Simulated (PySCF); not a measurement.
# Run report: Pd, atomic calculation

- system: Pd, configuration 1s2 2s2 2p6 3s2 3p6 3d10 4s2 4p6 4d10, multiplicity 1.
- method: unrestricted MN15, def2-TZVP with ECP28, scalar-relativistic core potential (PySCF)

## Input
```python
from pyscf import gto, scf, dft, mp, cc
import basis_set_exchange as bse
txt = bse.get_basis("def2-TZVP", elements=["Pd"], fmt="nwchem", header=False)
cut = txt.index("\nECP")
mol = gto.M(atom="Pd 0 0 0", charge=0, spin=0, symmetry="D2h",
            basis=gto.basis.parse(txt[:cut]),
            ecp={"Pd": gto.basis.parse_ecp(txt[cut:])})
mf = dft.UKS(mol, xc="MN15")
mf.irrep_nelec = {'Ag': (3, 3), 'B1g': (1, 1), 'B2g': (1, 1), 'B3g': (1, 1), 'B1u': (1, 1), 'B2u': (1, 1), 'B3u': (1, 1)}
mf.kernel()
```

The script is an equivalent of what the driver set up; the driver computed the properties (radii, ⟨L²⟩, response) afterwards. It also set what the script leaves out: max_cycle = 50, level_shift = 0.1, guess = minao. It held the occupations shell by shell, which the script's counts by irreducible representation don't always enforce.

Launched within a batch (the task file carries these settings):
```bash
OMP_NUM_THREADS=1 python <driver script> TASK.json OUT
```

## Output (extracts)
```
damping factor = 0
level_shift factor = 0.1
DIIS = <class 'pyscf.scf.diis.CDIIS'>
diis_start_cycle = 1
diis_space = 10
diis_damp = 0
SCF conv_tol = 1e-09
SCF conv_tol_grad = None
number electrons alpha = 9  beta = 9
irrep_nelec {'Ag': (3, 3), 'B1g': (1, 1), 'B2g': (1, 1), 'B3g': (1, 1), 'Au': (0, 0), 'B1u': (1, 1), 'B2u': (1, 1), 'B3u': (1, 1)}
XC functionals = MN15
    H. S. Yu, X. He, S. L. Li, and D. G. Truhlar.,  Chem. Sci. 7, 5032-5051 (2016)
    H. S. Yu, X. He, S. L. Li, and D. G. Truhlar.,  Chem. Sci. 7, 5032-5051 (2016)
alpha HOMO (Ag) = -1.11052926856763  LUMO (Ag) = -0.439287572695629
  HOMO = -1.11052926857  LUMO = -0.439287572696  gap/eV = 18.26542
cycle= 1 E= -126.654086562531  delta_E= -8.25  |g|= 1.83  |ddm|= 2.91
alpha HOMO (B3g) = 0.248589566263097  LUMO (B1u) = 0.191102830588898

WARN: HOMO 0.248589566263097 >= LUMO 0.191102830588898

cycle= 2 E= -123.729239696594  delta_E= 2.92  |g|=  3.4  |ddm|= 3.12
alpha HOMO (Ag) = -0.215394646534043  LUMO (Ag) = -0.118617420303115
  HOMO = -0.215394646534  LUMO = -0.118622195094  gap/eV = 2.63331
cycle= 3 E= -127.607250572201  delta_E= -3.88  |g|= 0.15  |ddm|= 2.67
alpha HOMO (Ag) = -0.197533027871886  LUMO (Ag) = 0.0529511750793361
  HOMO = -0.197533027872  LUMO = 0.0529511750793  gap/eV = 6.81602
cycle= 4 E= -127.619793347256  delta_E= -0.0125  |g|= 0.0469  |ddm|= 0.143
alpha HOMO (B1g) = -0.218084777728531  LUMO (Ag) = 0.0462781161111341
  HOMO = -0.218084549195  LUMO = 0.0462781161111  gap/eV = 7.19367
cycle= 5 E= -127.620390803273  delta_E= -0.000597  |g|= 0.0183  |ddm|= 0.0296
alpha HOMO (B1g) = -0.223314137404318  LUMO (Ag) = 0.0437373390771389
  HOMO = -0.223311195927  LUMO = 0.0437373390771  gap/eV = 7.26676
cycle= 6 E= -127.620501153692  delta_E= -0.00011  |g|= 0.00399  |ddm|= 0.0104
alpha HOMO (B1g) = -0.224350684908794  LUMO (Ag) = 0.0432900682752551
  HOMO = -0.224346856543  LUMO = 0.0432900682753  gap/eV = 7.28277
cycle= 7 E= -127.620513174498  delta_E= -1.2e-05  |g|= 0.000697  |ddm|= 0.00511
alpha HOMO (Ag) = -0.224232160978724  LUMO (Ag) = 0.0433731236680504
  HOMO = -0.224232160979  LUMO = 0.0433731236681  gap/eV = 7.28191
cycle= 8 E= -127.620516855146  delta_E= -3.68e-06  |g|= 0.000484  |ddm|= 0.00356
alpha HOMO (Ag) = -0.224239853820351  LUMO (Ag) = 0.0434233784044618
  HOMO = -0.22423985382  LUMO = 0.0434233784045  gap/eV = 7.28349
cycle= 9 E= -127.620520044625  delta_E= -3.19e-06  |g|= 0.000299  |ddm|= 0.00477
alpha HOMO (Ag) = -0.224291257486718  LUMO (Ag) = 0.0434006125431696
  HOMO = -0.224291257487  LUMO = 0.0434006125432  gap/eV = 7.28427
cycle= 10 E= -127.620520812234  delta_E= -7.68e-07  |g|= 0.000158  |ddm|= 0.00201
alpha HOMO (Ag) = -0.224329947237758  LUMO (Ag) = 0.0433913377631709
  HOMO = -0.224329593052  LUMO = 0.0433913377632  gap/eV = 7.28506
cycle= 11 E= -127.620521176086  delta_E= -3.64e-07  |g|= 8.81e-05  |ddm|= 0.00186
alpha HOMO (Ag) = -0.224331925040385  LUMO (Ag) = 0.0433903331420282
  HOMO = -0.22433192504  LUMO = 0.043390333142  gap/eV = 7.28509
cycle= 12 E= -127.620521234729  delta_E= -5.86e-08  |g|= 3.89e-05  |ddm|= 0.000706
alpha HOMO (Ag) = -0.224333870510135  LUMO (Ag) = 0.0433899633419688
  HOMO = -0.22433387051  LUMO = 0.0433899599869  gap/eV = 7.28514
cycle= 13 E= -127.620521248109  delta_E= -1.34e-08  |g|= 2.16e-05  |ddm|= 0.000316
alpha HOMO (Ag) = -0.224337732227828  LUMO (Ag) = 0.0433902214371851
  HOMO = -0.22433770364  LUMO = 0.0433902214372  gap/eV = 7.28525
cycle= 14 E= -127.620521260561  delta_E= -1.25e-08  |g|= 1.65e-05  |ddm|= 0.000425
alpha HOMO (Ag) = -0.224337903098044  LUMO (Ag) = 0.0433901752084336
  HOMO = -0.224337883163  LUMO = 0.0433901752084  gap/eV = 7.28525
cycle= 15 E= -127.620521264747  delta_E= -4.19e-09  |g|= 1.42e-05  |ddm|= 0.000154
alpha HOMO (Ag) = -0.224351877252074  LUMO (Ag) = 0.0433902492169658
  HOMO = -0.224351748999  LUMO = 0.0433902474171  gap/eV = 7.28563
cycle= 16 E= -127.620521285891  delta_E= -2.11e-08  |g|= 2.48e-05  |ddm|= 0.00124
alpha HOMO (Ag) = -0.224353936828707  LUMO (Ag) = 0.0433903041898271
  HOMO = -0.224353892111  LUMO = 0.0433903026573  gap/eV = 7.28569
cycle= 17 E= -127.620521291646  delta_E= -5.75e-09  |g|= 1.48e-05  |ddm|= 0.000584
alpha HOMO (Ag) = -0.224354131548603  LUMO (Ag) = 0.0433902358399445
  HOMO = -0.224354071564  LUMO = 0.0433902348802  gap/eV = 7.28569
cycle= 18 E= -127.620521292939  delta_E= -1.29e-09  |g|= 6.62e-06  |ddm|= 0.000209
alpha HOMO (Ag) = -0.224355398632064  LUMO (Ag) = 0.0433901717386647
  HOMO = -0.224355396903  LUMO = 0.0433901717387  gap/eV = 7.28573
cycle= 19 E= -127.620521293413  delta_E= -4.74e-10  |g|= 4.54e-06  |ddm|= 0.000181
converged SCF energy = -127.620521293413  <S^2> = 2.040723e-08  2S+1 = 1
```

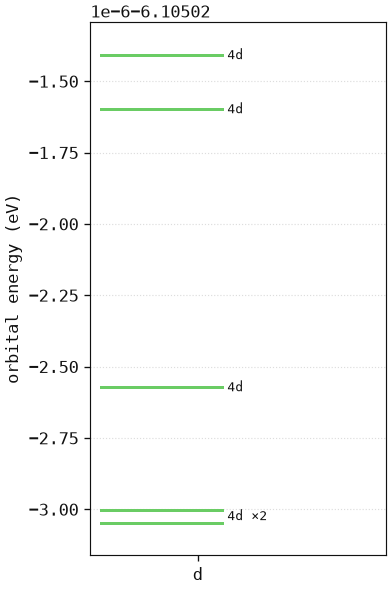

Figure 1. Orbital energies of the mean field, from the top down to −6.11 eV, by angular momentum; ×n counts the orbitals under one label. The highest filled orbital is 4d at −6.11 eV, the lowest empty one s at 1.18 eV.

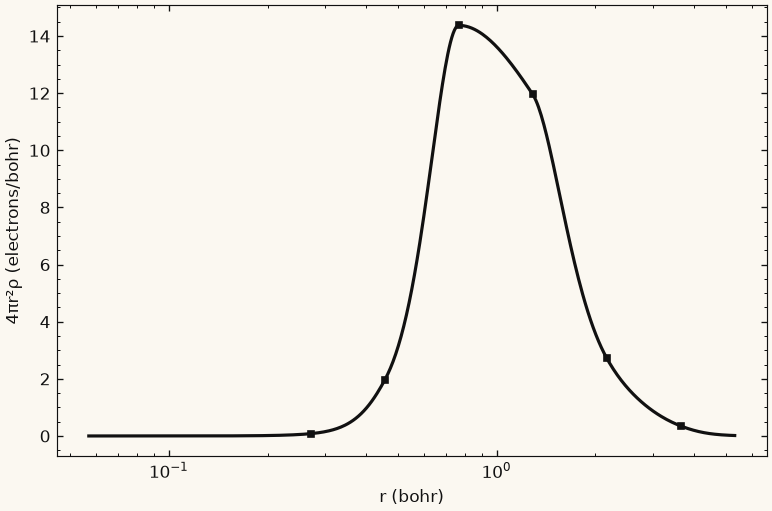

Figure 2. Spherically averaged radial density 4πr²ρ of the mean field (valence electrons alone, under a core potential); markers are the stored points, which are sparse, and the line is a monotone interpolation between them. The largest stored value is 14.4 electrons/bohr at r = 0.77 bohr. Root-mean-square radii of the shells: 4s 1.02, 4p 1.14, 4d 1.76 bohr.

## Results in brief

```tsv
quantity	value
outcome	converged
total energy (valence electrons, under a core potential)	−127.620521 hartree
SCF iterations	19
hardware	1 thread of Arm Neoverse V2, 23 GiB of memory available, shared host
wall time	2.2 s
```

## Notes

Limits: level shift left on, which raises the virtual orbital energies.
